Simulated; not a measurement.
## Molecular dynamics of C$_{3}$H$_{10}$Si (part 1 of 4)

System: C$_{3}$H$_{10}$Si.
Method: RKS r2SCAN-D4/STO-3G.

It belongs to a series of runs on one base structure; here: dynamics from the start. Figures and captions count atoms from 1; the log counts them from 0 in places.

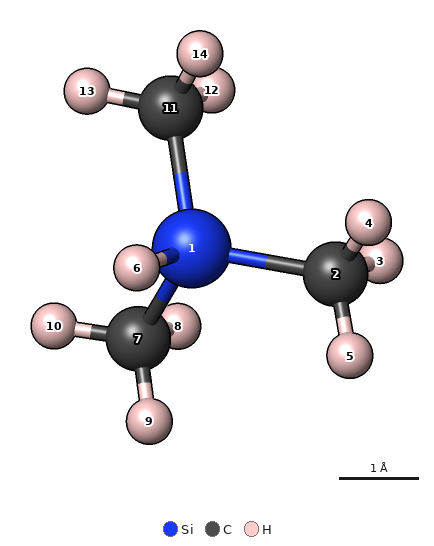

Fig. 1: The starting structure (ball-and-stick view, seen at a tilt; atoms are numbered from 1 in the order of the input).

The input:
```yaml
crystal:
  periodic: [false, false, false]
  atoms:
    - { symbol: Si, position_ang: [-0.009048, 0.042766, -0.004144] }
    - { symbol: C, position_ang: [0.038274, -0.045575, 1.867559] }
    - { symbol: H, position_ang: [-0.969891, -0.135347, 2.286708] }
    - { symbol: H, position_ang: [0.617545, -0.90983, 2.210759] }
    - { symbol: H, position_ang: [0.496464, 0.852177, 2.296951] }
    - { symbol: H, position_ang: [1.344925, 0.165854, -0.505776] }
    - { symbol: C, position_ang: [-1.000323, 1.537791, -0.547819] }
    - { symbol: H, position_ang: [-2.034335, 1.480399, -0.190525] }
    - { symbol: H, position_ang: [-0.566789, 2.465724, -0.158895] }
    - { symbol: H, position_ang: [-1.031559, 1.61884, -1.639944] }
    - { symbol: C, position_ang: [-0.778047, -1.519586, -0.697708] }
    - { symbol: H, position_ang: [-1.80219, -1.654216, -0.332809] }
    - { symbol: H, position_ang: [-0.817659, -1.491678, -1.79221] }
    - { symbol: H, position_ang: [-0.204568, -2.407418, -0.409347] }
basis:
  gaussian: { orbitals: STO-3G }
hamiltonian:
  xc: r2scan
  dispersion: d4
md:
  timestep: 1.0
  n_steps: 100
  ensemble: nvt_langevin
  temperature: 300.0
  initial_velocities: maxwell_boltzmann
  seed: 300875
  friction: 0.01
```

Run on 1 thread of Arm Neoverse V1, 24 GiB of memory available, shared host.

Command:
```bash
dft run input.yaml --threads 1 --pin off --max-ram 2048MiB --backend cpu --events-out ev --progress --plain --runs-dir out
```

Output:
```
Engine: dft, aarch64-unknown-linux-gnu
Functional definition: r2SCAN
  parameter k0 = 0.174
  parameter k1 = 0.065
  parameter a1 = 4.9479
  exchange = r2scan_x(k0 = k0, k1 = k1, a1 = a1)
  correlation = r2scan_c
480 factors; integrals over basis functions are off by at most 1.7e-5 eV
mean field evaluation 1: about -11020.4014 eV, gradient 1.6e1 eV
mean field evaluation 2: about -11020.6049 eV, gradient 1.4e1 eV
mean field evaluation 4: about -11021.2108 eV, gradient 2.6e-1 eV
mean field evaluation 8: about -11021.1061 eV, gradient 7.0e-3 eV
mean field -11021.10612012 eV, -405.0181795403 hartree, gradient 3.8e-5 eV, S^2 0.000000; 0 other end points of the search recorded, 0 dependent functions left out
the calculation of the forces begins
reference -11021.10612723 eV, -405.0181798015 hartree; 21, 21 occupied and 13, 13 virtual orbitals, 480 factors
md step     0: t =     0.00 fs  T =   278.6 K  F+E_penalty+E_count = -11021.17269307 eV  E_kin = 0.504114 eV  (20 SCF iters)
these checks for a lower state are left out or cut short: starts, cluster_reference, orbital_swaps, neighbouring_geometries, increment
480 factors; integrals over basis functions are off by at most 1.7e-5 eV
mean field evaluation 16: about -11021.0467 eV, gradient 1.6e-1 eV
mean field -11021.04679088 eV, -405.0159992309 hartree, gradient 7.6e-6 eV, S^2 0.000000; 0 other end points of the search recorded, 0 dependent functions left out
the calculation of the forces begins
reference -11021.04679800 eV, -405.0159994927 hartree; 21, 21 occupied and 13, 13 virtual orbitals, 480 factors
md step     1: t =     1.00 fs  T =   229.3 K  F+E_penalty+E_count = -11021.11329502 eV  E_kin = 0.414881 eV  (23 SCF iters, 3 dispersion substeps)
[... from here on the SCF iterations and repeated set-up lines of each step are left out, up to the last step ...]
md step     2: t =     2.00 fs  T =   166.0 K  F+E_penalty+E_count = -11021.01354026 eV  E_kin = 0.300428 eV  (23 SCF iters, 3 dispersion substeps)
md step     3: t =     3.00 fs  T =   161.8 K  F+E_penalty+E_count = -11020.97542652 eV  E_kin = 0.292824 eV  (23 SCF iters, 3 dispersion substeps)
md step     4: t =     4.00 fs  T =   165.0 K  F+E_penalty+E_count = -11020.98902624 eV  E_kin = 0.298511 eV  (23 SCF iters, 3 dispersion substeps)
md step     5: t =     5.00 fs  T =   155.8 K  F+E_penalty+E_count = -11020.96702463 eV  E_kin = 0.281873 eV  (23 SCF iters, 3 dispersion substeps)
md step     6: t =     6.00 fs  T =   123.5 K  F+E_penalty+E_count = -11020.88944409 eV  E_kin = 0.223547 eV  (23 SCF iters, 3 dispersion substeps)
md step     7: t =     7.00 fs  T =   100.0 K  F+E_penalty+E_count = -11020.84318762 eV  E_kin = 0.180907 eV  (23 SCF iters, 3 dispersion substeps)
md step     8: t =     8.00 fs  T =   121.3 K  F+E_penalty+E_count = -11020.88393278 eV  E_kin = 0.219556 eV  (23 SCF iters, 3 dispersion substeps)
md step     9: t =     9.00 fs  T =   158.5 K  F+E_penalty+E_count = -11020.93853064 eV  E_kin = 0.286892 eV  (23 SCF iters, 3 dispersion substeps)
md step    10: t =    10.00 fs  T =   141.1 K  F+E_penalty+E_count = -11020.91525778 eV  E_kin = 0.255350 eV  (23 SCF iters, 3 dispersion substeps)
md step    11: t =    11.00 fs  T =   124.9 K  F+E_penalty+E_count = -11020.85609866 eV  E_kin = 0.225962 eV  (23 SCF iters, 3 dispersion substeps)
md step    12: t =    12.00 fs  T =   118.4 K  F+E_penalty+E_count = -11020.86043412 eV  E_kin = 0.214242 eV  (23 SCF iters, 3 dispersion substeps)
md step    13: t =    13.00 fs  T =   162.4 K  F+E_penalty+E_count = -11020.93171405 eV  E_kin = 0.293855 eV  (23 SCF iters, 3 dispersion substeps)
md step    14: t =    14.00 fs  T =   182.9 K  F+E_penalty+E_count = -11020.96372030 eV  E_kin = 0.330905 eV  (23 SCF iters, 3 dispersion substeps)
md step    15: t =    15.00 fs  T =   182.6 K  F+E_penalty+E_count = -11020.92565727 eV  E_kin = 0.330526 eV  (23 SCF iters, 3 dispersion substeps)
md step    16: t =    16.00 fs  T =   180.2 K  F+E_penalty+E_count = -11020.90155893 eV  E_kin = 0.326048 eV  (23 SCF iters, 3 dispersion substeps)
md step    17: t =    17.00 fs  T =   203.4 K  F+E_penalty+E_count = -11020.96778160 eV  E_kin = 0.368131 eV  (21 SCF iters, 3 dispersion substeps)
md step    18: t =    18.00 fs  T =   251.7 K  F+E_penalty+E_count = -11021.06669378 eV  E_kin = 0.455404 eV  (23 SCF iters, 3 dispersion substeps)
md step    19: t =    19.00 fs  T =   244.0 K  F+E_penalty+E_count = -11021.06823152 eV  E_kin = 0.441553 eV  (23 SCF iters, 3 dispersion substeps)
md step    20: t =    20.00 fs  T =   214.9 K  F+E_penalty+E_count = -11020.98922821 eV  E_kin = 0.388906 eV  (23 SCF iters, 3 dispersion substeps)
md step    21: t =    21.00 fs  T =   209.5 K  F+E_penalty+E_count = -11020.95869791 eV  E_kin = 0.379062 eV  (23 SCF iters, 3 dispersion substeps)
md step    22: t =    22.00 fs  T =   223.8 K  F+E_penalty+E_count = -11020.99354487 eV  E_kin = 0.404992 eV  (23 SCF iters, 3 dispersion substeps)
md step    23: t =    23.00 fs  T =   229.3 K  F+E_penalty+E_count = -11020.98865845 eV  E_kin = 0.414863 eV  (23 SCF iters, 3 dispersion substeps)
md step    24: t =    24.00 fs  T =   191.8 K  F+E_penalty+E_count = -11020.89322413 eV  E_kin = 0.347079 eV  (23 SCF iters, 3 dispersion substeps)
md step    25: t =    25.00 fs  T =   136.4 K  F+E_penalty+E_count = -11020.78227530 eV  E_kin = 0.246845 eV  (23 SCF iters, 3 dispersion substeps)
md step    26: t =    26.00 fs  T =   125.1 K  F+E_penalty+E_count = -11020.76016224 eV  E_kin = 0.226309 eV  (23 SCF iters, 3 dispersion substeps)
md step    27: t =    27.00 fs  T =   170.1 K  F+E_penalty+E_count = -11020.83523121 eV  E_kin = 0.307787 eV  (23 SCF iters, 3 dispersion substeps)
md step    28: t =    28.00 fs  T =   186.0 K  F+E_penalty+E_count = -11020.88327891 eV  E_kin = 0.336507 eV  (23 SCF iters, 3 dispersion substeps)
md step    29: t =    29.00 fs  T =   142.4 K  F+E_penalty+E_count = -11020.82276817 eV  E_kin = 0.257613 eV  (23 SCF iters, 3 dispersion substeps)
md step    30: t =    30.00 fs  T =   120.0 K  F+E_penalty+E_count = -11020.76350686 eV  E_kin = 0.217174 eV  (23 SCF iters, 3 dispersion substeps)
md step    31: t =    31.00 fs  T =   151.5 K  F+E_penalty+E_count = -11020.82375629 eV  E_kin = 0.274144 eV  (23 SCF iters, 3 dispersion substeps)
md step    32: t =    32.00 fs  T =   200.5 K  F+E_penalty+E_count = -11020.92316566 eV  E_kin = 0.362839 eV  (23 SCF iters, 3 dispersion substeps)
md step    33: t =    33.00 fs  T =   186.6 K  F+E_penalty+E_count = -11020.93153512 eV  E_kin = 0.337754 eV  (23 SCF iters, 3 dispersion substeps)
md step    34: t =    34.00 fs  T =   149.9 K  F+E_penalty+E_count = -11020.86792667 eV  E_kin = 0.271241 eV  (23 SCF iters, 3 dispersion substeps)
md step    35: t =    35.00 fs  T =   150.9 K  F+E_penalty+E_count = -11020.84916611 eV  E_kin = 0.273029 eV  (23 SCF iters, 3 dispersion substeps)
md step    36: t =    36.00 fs  T =   187.5 K  F+E_penalty+E_count = -11020.91377078 eV  E_kin = 0.339323 eV  (21 SCF iters, 3 dispersion substeps)
md step    37: t =    37.00 fs  T =   216.2 K  F+E_penalty+E_count = -11020.96857292 eV  E_kin = 0.391227 eV  (23 SCF iters, 3 dispersion substeps)
md step    38: t =    38.00 fs  T =   206.7 K  F+E_penalty+E_count = -11020.93670874 eV  E_kin = 0.374142 eV  (23 SCF iters, 3 dispersion substeps)
md step    39: t =    39.00 fs  T =   172.7 K  F+E_penalty+E_count = -11020.87215513 eV  E_kin = 0.312448 eV  (23 SCF iters, 3 dispersion substeps)
md step    40: t =    40.00 fs  T =   180.4 K  F+E_penalty+E_count = -11020.88201844 eV  E_kin = 0.326483 eV  (23 SCF iters, 3 dispersion substeps)
md step    41: t =    41.00 fs  T =   227.0 K  F+E_penalty+E_count = -11020.93600209 eV  E_kin = 0.410852 eV  (23 SCF iters, 3 dispersion substeps)
md step    42: t =    42.00 fs  T =   226.6 K  F+E_penalty+E_count = -11020.93137596 eV  E_kin = 0.410115 eV  (23 SCF iters, 3 dispersion substeps)
md step    43: t =    43.00 fs  T =   205.8 K  F+E_penalty+E_count = -11020.86219861 eV  E_kin = 0.372454 eV  (23 SCF iters, 3 dispersion substeps)
md step    44: t =    44.00 fs  T =   185.1 K  F+E_penalty+E_count = -11020.79630163 eV  E_kin = 0.335010 eV  (23 SCF iters, 3 dispersion substeps)
md step    45: t =    45.00 fs  T =   193.9 K  F+E_penalty+E_count = -11020.79258891 eV  E_kin = 0.350948 eV  (23 SCF iters, 3 dispersion substeps)
md step    46: t =    46.00 fs  T =   200.1 K  F+E_penalty+E_count = -11020.82046103 eV  E_kin = 0.362172 eV  (23 SCF iters, 3 dispersion substeps)
md step    47: t =    47.00 fs  T =   185.0 K  F+E_penalty+E_count = -11020.79996977 eV  E_kin = 0.334788 eV  (23 SCF iters, 3 dispersion substeps)
md step    48: t =    48.00 fs  T =   176.0 K  F+E_penalty+E_count = -11020.72480719 eV  E_kin = 0.318450 eV  (23 SCF iters, 3 dispersion substeps)
md step    49: t =    49.00 fs  T =   170.0 K  F+E_penalty+E_count = -11020.69701183 eV  E_kin = 0.307644 eV  (23 SCF iters, 3 dispersion substeps)
md step    50: t =    50.00 fs  T =   215.7 K  F+E_penalty+E_count = -11020.78000726 eV  E_kin = 0.390266 eV  (23 SCF iters, 3 dispersion substeps)
md step    51: t =    51.00 fs  T =   240.6 K  F+E_penalty+E_count = -11020.84550882 eV  E_kin = 0.435463 eV  (23 SCF iters, 3 dispersion substeps)
md step    52: t =    52.00 fs  T =   225.3 K  F+E_penalty+E_count = -11020.80433236 eV  E_kin = 0.407781 eV  (23 SCF iters, 3 dispersion substeps)
md step    53: t =    53.00 fs  T =   191.8 K  F+E_penalty+E_count = -11020.74225206 eV  E_kin = 0.347174 eV  (23 SCF iters, 3 dispersion substeps)
md step    54: t =    54.00 fs  T =   208.2 K  F+E_penalty+E_count = -11020.77369621 eV  E_kin = 0.376825 eV  (23 SCF iters, 3 dispersion substeps)
md step    55: t =    55.00 fs  T =   264.4 K  F+E_penalty+E_count = -11020.87308232 eV  E_kin = 0.478398 eV  (22 SCF iters, 3 dispersion substeps)
md step    56: t =    56.00 fs  T =   286.5 K  F+E_penalty+E_count = -11020.91155796 eV  E_kin = 0.518541 eV  (23 SCF iters, 3 dispersion substeps)
md step    57: t =    57.00 fs  T =   229.9 K  F+E_penalty+E_count = -11020.83709618 eV  E_kin = 0.415985 eV  (23 SCF iters, 3 dispersion substeps)
md step    58: t =    58.00 fs  T =   176.7 K  F+E_penalty+E_count = -11020.74235730 eV  E_kin = 0.319719 eV  (23 SCF iters, 3 dispersion substeps)
md step    59: t =    59.00 fs  T =   177.4 K  F+E_penalty+E_count = -11020.75150329 eV  E_kin = 0.320981 eV  (23 SCF iters, 3 dispersion substeps)
md step    60: t =    60.00 fs  T =   203.1 K  F+E_penalty+E_count = -11020.83509201 eV  E_kin = 0.367449 eV  (23 SCF iters, 3 dispersion substeps)
md step    61: t =    61.00 fs  T =   227.3 K  F+E_penalty+E_count = -11020.86154361 eV  E_kin = 0.411419 eV  (23 SCF iters, 3 dispersion substeps)
md step    62: t =    62.00 fs  T =   200.8 K  F+E_penalty+E_count = -11020.80997814 eV  E_kin = 0.363390 eV  (23 SCF iters, 3 dispersion substeps)
md step    63: t =    63.00 fs  T =   195.8 K  F+E_penalty+E_count = -11020.79036697 eV  E_kin = 0.354303 eV  (23 SCF iters, 3 dispersion substeps)
md step    64: t =    64.00 fs  T =   223.1 K  F+E_penalty+E_count = -11020.85776973 eV  E_kin = 0.403660 eV  (23 SCF iters, 3 dispersion substeps)
md step    65: t =    65.00 fs  T =   265.6 K  F+E_penalty+E_count = -11020.93515368 eV  E_kin = 0.480650 eV  (22 SCF iters, 3 dispersion substeps)
md step    66: t =    66.00 fs  T =   254.5 K  F+E_penalty+E_count = -11020.92583012 eV  E_kin = 0.460584 eV  (23 SCF iters, 3 dispersion substeps)
md step    67: t =    67.00 fs  T =   226.1 K  F+E_penalty+E_count = -11020.86874852 eV  E_kin = 0.409087 eV  (23 SCF iters, 3 dispersion substeps)
md step    68: t =    68.00 fs  T =   228.5 K  F+E_penalty+E_count = -11020.85534602 eV  E_kin = 0.413460 eV  (23 SCF iters, 3 dispersion substeps)
md step    69: t =    69.00 fs  T =   249.9 K  F+E_penalty+E_count = -11020.87967753 eV  E_kin = 0.452227 eV  (23 SCF iters, 3 dispersion substeps)
md step    70: t =    70.00 fs  T =   248.2 K  F+E_penalty+E_count = -11020.84876158 eV  E_kin = 0.449145 eV  (23 SCF iters, 3 dispersion substeps)
md step    71: t =    71.00 fs  T =   205.9 K  F+E_penalty+E_count = -11020.74388933 eV  E_kin = 0.372630 eV  (23 SCF iters, 3 dispersion substeps)
md step    72: t =    72.00 fs  T =   172.5 K  F+E_penalty+E_count = -11020.70008717 eV  E_kin = 0.312143 eV  (23 SCF iters, 3 dispersion substeps)
md step    73: t =    73.00 fs  T =   218.6 K  F+E_penalty+E_count = -11020.77527889 eV  E_kin = 0.395631 eV  (24 SCF iters, 3 dispersion substeps)
md step    74: t =    74.00 fs  T =   286.5 K  F+E_penalty+E_count = -11020.86572546 eV  E_kin = 0.518441 eV  (23 SCF iters, 3 dispersion substeps)
md step    75: t =    75.00 fs  T =   281.4 K  F+E_penalty+E_count = -11020.85187963 eV  E_kin = 0.509269 eV  (22 SCF iters, 3 dispersion substeps)
md step    76: t =    76.00 fs  T =   225.6 K  F+E_penalty+E_count = -11020.75749213 eV  E_kin = 0.408286 eV  (23 SCF iters, 3 dispersion substeps)
md step    77: t =    77.00 fs  T =   196.4 K  F+E_penalty+E_count = -11020.71700095 eV  E_kin = 0.355371 eV  (23 SCF iters, 3 dispersion substeps)
md step    78: t =    78.00 fs  T =   219.4 K  F+E_penalty+E_count = -11020.77279627 eV  E_kin = 0.396976 eV  (23 SCF iters, 3 dispersion substeps)
md step    79: t =    79.00 fs  T =   222.5 K  F+E_penalty+E_count = -11020.80603608 eV  E_kin = 0.402717 eV  (23 SCF iters, 3 dispersion substeps)
md step    80: t =    80.00 fs  T =   199.2 K  F+E_penalty+E_count = -11020.75725100 eV  E_kin = 0.360472 eV  (23 SCF iters, 3 dispersion substeps)
md step    81: t =    81.00 fs  T =   189.8 K  F+E_penalty+E_count = -11020.70738292 eV  E_kin = 0.343556 eV  (23 SCF iters, 3 dispersion substeps)
md step    82: t =    82.00 fs  T =   205.7 K  F+E_penalty+E_count = -11020.74405206 eV  E_kin = 0.372199 eV  (23 SCF iters, 3 dispersion substeps)
md step    83: t =    83.00 fs  T =   258.8 K  F+E_penalty+E_count = -11020.83463787 eV  E_kin = 0.468388 eV  (22 SCF iters, 3 dispersion substeps)
md step    84: t =    84.00 fs  T =   292.2 K  F+E_penalty+E_count = -11020.90590331 eV  E_kin = 0.528838 eV  (23 SCF iters, 3 dispersion substeps)
md step    85: t =    85.00 fs  T =   304.1 K  F+E_penalty+E_count = -11020.93080475 eV  E_kin = 0.550233 eV  (23 SCF iters, 3 dispersion substeps)
md step    86: t =    86.00 fs  T =   283.2 K  F+E_penalty+E_count = -11020.93957051 eV  E_kin = 0.512457 eV  (23 SCF iters, 3 dispersion substeps)
md step    87: t =    87.00 fs  T =   286.8 K  F+E_penalty+E_count = -11020.94719785 eV  E_kin = 0.518920 eV  (23 SCF iters, 3 dispersion substeps)
md step    88: t =    88.00 fs  T =   267.1 K  F+E_penalty+E_count = -11020.89850270 eV  E_kin = 0.483318 eV  (23 SCF iters, 3 dispersion substeps)
md step    89: t =    89.00 fs  T =   196.8 K  F+E_penalty+E_count = -11020.78629349 eV  E_kin = 0.356134 eV  (23 SCF iters, 3 dispersion substeps)
md step    90: t =    90.00 fs  T =   145.7 K  F+E_penalty+E_count = -11020.69726163 eV  E_kin = 0.263655 eV  (23 SCF iters, 3 dispersion substeps)
md step    91: t =    91.00 fs  T =   161.0 K  F+E_penalty+E_count = -11020.69430790 eV  E_kin = 0.291382 eV  (23 SCF iters, 3 dispersion substeps)
md step    92: t =    92.00 fs  T =   196.9 K  F+E_penalty+E_count = -11020.75174083 eV  E_kin = 0.356254 eV  (23 SCF iters, 3 dispersion substeps)
md step    93: t =    93.00 fs  T =   196.9 K  F+E_penalty+E_count = -11020.77436389 eV  E_kin = 0.356304 eV  (23 SCF iters, 3 dispersion substeps)
md step    94: t =    94.00 fs  T =   173.5 K  F+E_penalty+E_count = -11020.74281627 eV  E_kin = 0.313987 eV  (23 SCF iters, 3 dispersion substeps)
md step    95: t =    95.00 fs  T =   185.9 K  F+E_penalty+E_count = -11020.73707861 eV  E_kin = 0.336418 eV  (21 SCF iters, 3 dispersion substeps)
md step    96: t =    96.00 fs  T =   230.9 K  F+E_penalty+E_count = -11020.79586690 eV  E_kin = 0.417816 eV  (23 SCF iters, 3 dispersion substeps)
md step    97: t =    97.00 fs  T =   270.3 K  F+E_penalty+E_count = -11020.85954499 eV  E_kin = 0.489205 eV  (22 SCF iters, 3 dispersion substeps)
md step    98: t =    98.00 fs  T =   284.5 K  F+E_penalty+E_count = -11020.85839198 eV  E_kin = 0.514807 eV  (23 SCF iters, 3 dispersion substeps)
md step    99: t =    99.00 fs  T =   267.9 K  F+E_penalty+E_count = -11020.79581194 eV  E_kin = 0.484777 eV  (23 SCF iters, 3 dispersion substeps)
these checks for a lower state are left out or cut short: starts, cluster_reference, orbital_swaps, neighbouring_geometries, increment
480 factors; integrals over basis functions are off by at most 2.5e-5 eV
mean field -11020.68125042 eV, -405.0025658669 hartree, gradient 7.3e-6 eV, S^2 0.000000; 0 other end points of the search recorded, 0 dependent functions left out
the calculation of the forces begins
reference -11020.68125742 eV, -405.0025661243 hartree; 21, 21 occupied and 13, 13 virtual orbitals, 480 factors
480 factors; integrals over basis functions are off by at most 2.5e-5 eV
mean field evaluation 800: about -11020.6812 eV, gradient 4.2e-2 eV
mean field -11020.68125042 eV, -405.0025658669 hartree, gradient 7.3e-6 eV, S^2 0.000000; 1 other end points of the search recorded, 0 dependent functions left out
the calculation of the forces begins
reference -11020.68125742 eV, -405.0025661243 hartree; 21, 21 occupied and 13, 13 virtual orbitals, 480 factors
md step   100: t =   100.00 fs  T =   249.6 K  F+E_penalty+E_count = -11020.74814595 eV  E_kin = 0.451703 eV  (21 SCF iters, 3 dispersion substeps)
```

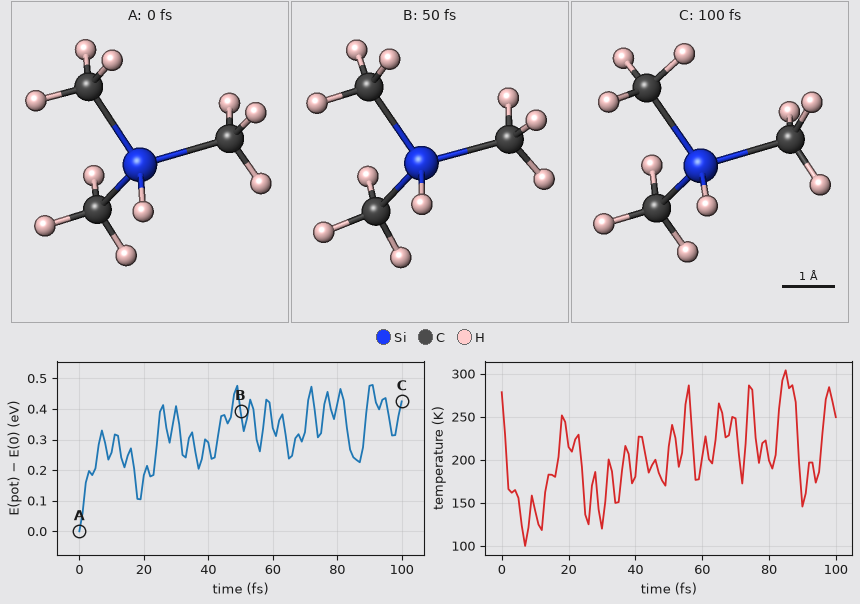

Fig. 2: Frames of the molecular dynamics (ball-and-stick, seen at a tilt) above the curves, on which the letters mark them. The trajectory kept here has 101 frames over 100 fs. The temperature starts at 279 K, ranges from 100 to 304 K and averages 228 K over the second half. The potential energy ends 0.425 eV above its first value. After an unweighted best fit of the last frame on the first, the root-mean-square displacement is 0.26 Å, and H13 has moved furthest (0.46 Å).

```
Total energy: -11020.74815295 eV, -405.0050244896 hartree
Atom 0 at     0.027663    -0.026037     0.047381 Å, force    -1.111803    -0.897088    -0.539038 eV/Å
Atom 1 at    -0.256008    -0.251870     1.881698 Å, force    -1.099587    -1.671159    -1.312774 eV/Å
Atom 2 at    -1.339550    -0.242675     2.089715 Å, force     0.515143     0.707200     0.426594 eV/Å
Atom 3 at     0.088782    -1.228482     2.234125 Å, force     0.237218    -0.058395    -0.168120 eV/Å
Atom 4 at     0.341837     0.483848     2.351411 Å, force     0.156103     1.310554     1.368934 eV/Å
Atom 5 at     1.424522     0.076741    -0.116035 Å, force     1.030670     0.362796    -0.297651 eV/Å
Atom 6 at    -0.980561     1.402000    -0.609966 Å, force    -0.949765    -0.265261     0.544852 eV/Å
Atom 7 at    -2.052208     1.052502    -0.482501 Å, force     1.150694     0.941801    -0.081079 eV/Å
Atom 8 at    -0.795476     2.339192    -0.034047 Å, force    -0.394370    -0.519449    -0.661605 eV/Å
Atom 9 at    -0.824643     1.544679    -1.690552 Å, force     0.088315     0.251478     0.310404 eV/Å
Atom 10 at    -0.513666    -1.566217    -0.914257 Å, force    -1.406208     0.154841     1.428331 eV/Å
```

Timing: the r2SCAN-D4/STO-3G dynamics run behind this (14 atoms in its input) needed 6.3 min of wall time on one thread of Arm Neoverse V1. The machine was shared, and the program was a development build.
